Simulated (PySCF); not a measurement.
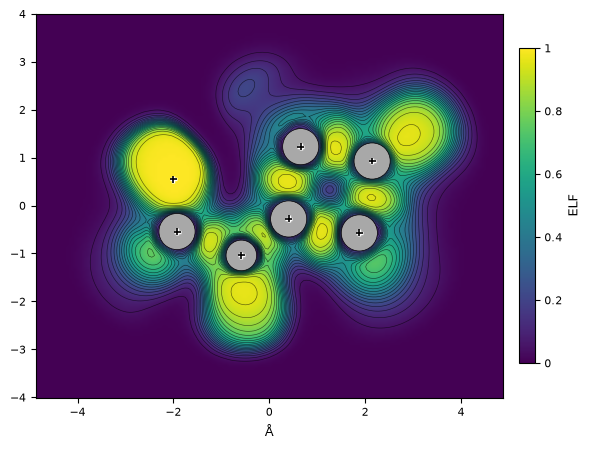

The electron localisation function on a plane through atoms (crosses mark nuclei in the plane; grey discs cover the cores).

Level of theory: PySCF, PBE0/def2-SVPD, SCF density, gas phase.

Candidates:
A. C$_{6}$H$_{11}$P (SMILES C1CP2CCC1C2)
B. C$_{5}$H$_{8}$FN
C. C$_{4}$H$_{12}$BPSi (SMILES [SiH3]PBC1CCC1)

> Which candidate gave the map?

Candidate B: C$_{5}$H$_{8}$FN on the plane of atoms C4, C3 and C6, which holds C, N and H. C–N (1.25 Å): the ELF peaks at about 0.90 between the atoms; a short, multiple covalent bond. C–C (1.50 Å): the ELF peaks at about 0.95 between the atoms: localised, covalent bonding.

Run times: 3 timed runs behind this (TDDFT PBE0/def2-SVPD; inputs of 15 to 19 atoms) needed 22 to 53 s of wall time each, on one thread of AMD EPYC 9R14 or Intel Xeon Platinum 8488C. The hosts were shared, so the times are rough.
